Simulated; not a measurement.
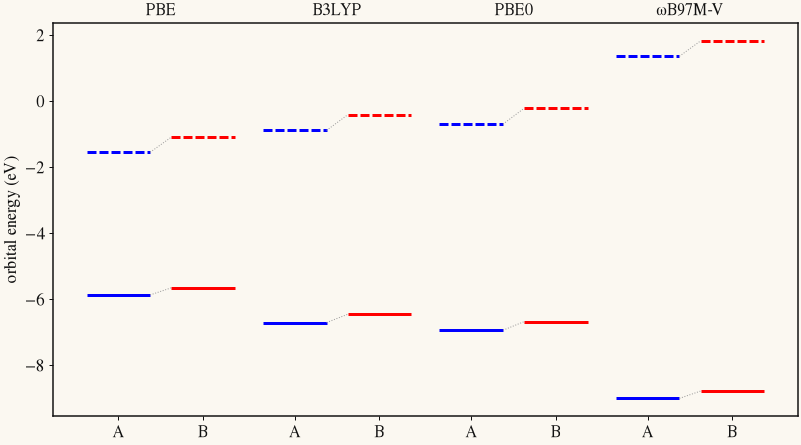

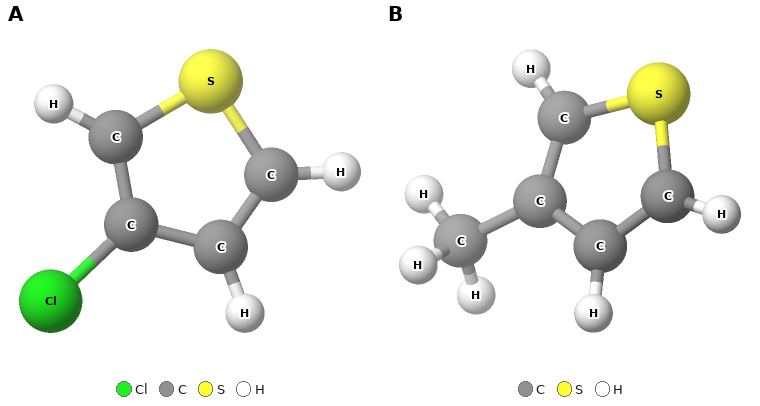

One change: A, C₄H₃ClS (SMILES Clc1ccsc1), becomes B, C₅H₆S (SMILES Cc1ccsc1). Cl on C is replaced by CH₃. HOMO (solid) and LUMO (dashed) computed in def2-TZVPP at PBE0-D4/def2-TZVP geometries, both minima by their frequencies, gas phase. Empty levels above zero depend strongly on the basis.

Question: What does the change do to HOMO and LUMO?

Answer: PBE: the HOMO rises by 0.22 eV, the LUMO rises by 0.46 eV, and the separation goes from 4.32 to 4.56 eV. B3LYP: the HOMO rises by 0.25 eV, the LUMO rises by 0.47 eV, and the separation goes from 5.82 to 6.04 eV. PBE0: the HOMO rises by 0.26 eV, the LUMO rises by 0.48 eV, and the separation goes from 6.24 to 6.46 eV. ωB97M-V: the HOMO rises by 0.22 eV, the LUMO rises by 0.47 eV, and the separation goes from 10.36 to 10.61 eV.

Question: Do the functionals agree on the effect?

Answer: They agree on the direction for both levels; the HOMO shift lies between 0.22 and 0.26 eV and the LUMO shift between 0.46 and 0.48 eV, while the separations themselves differ by up to 6.0 eV between functionals.
